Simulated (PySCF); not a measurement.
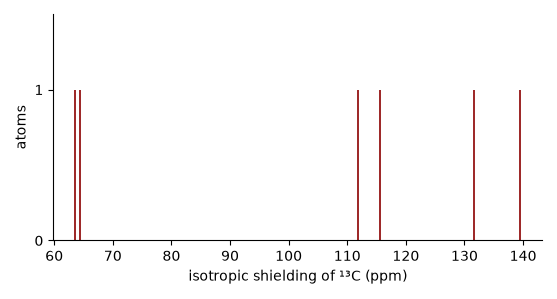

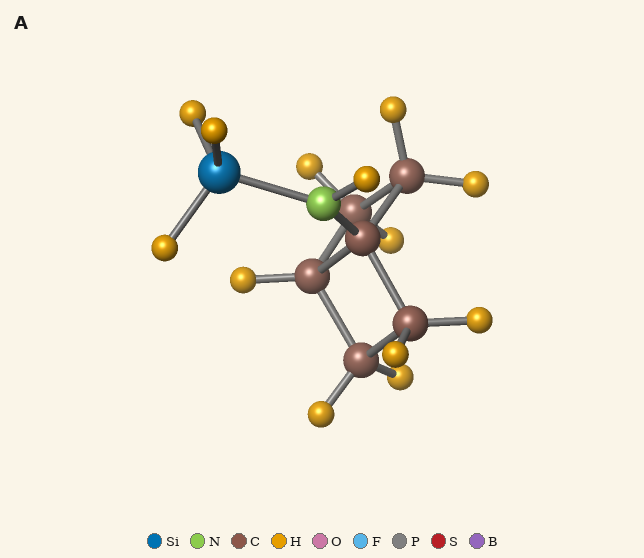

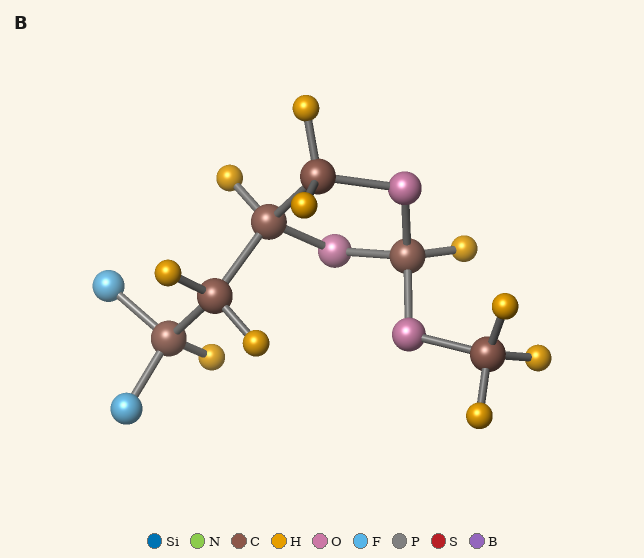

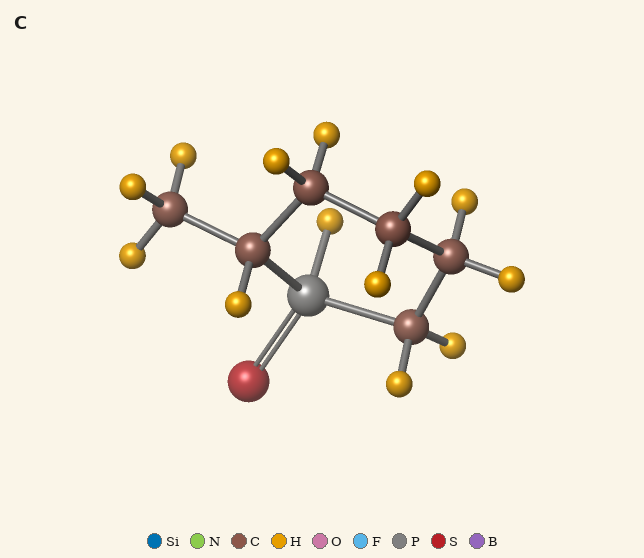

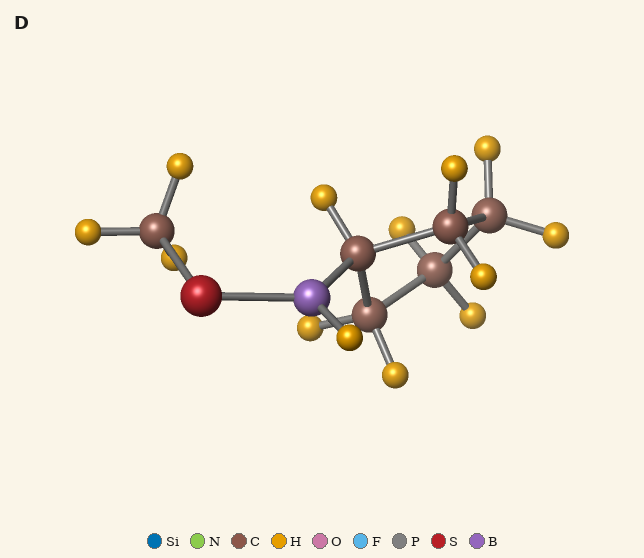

The sticks are computed shieldings of one of the molecules, for one fixed geometry (GFN2-xTB) with near-equal lines merged to their mean. Low shielding means a high chemical shift. Method: GIAO PBE0/pcSseg-1 NMR shielding, non-relativistic, gas phase (PySCF 2.14.0).

Question: Which molecule gives this pattern?

Answer: B, `CO[C@@H]1OC[C@H](CC(F)F)O1`. Its 6 C atoms give lines at 63.6, 64.4, 111.8, 115.7, 131.7, 139.5 ppm.

The geometry is semi-empirical. Around B, P, Si such bond lengths and angles can be off by a tenth of an ångström or more and by several degrees, and values that hang on the shape move with them.

Cost: 4 timed runs behind this (PBE0/pcSseg-1 NMR shielding; inputs of 21 atoms) took 63 s to 1.8 min of wall time each, on one thread of Arm Neoverse N1. The hosts were shared, so the times are rough.
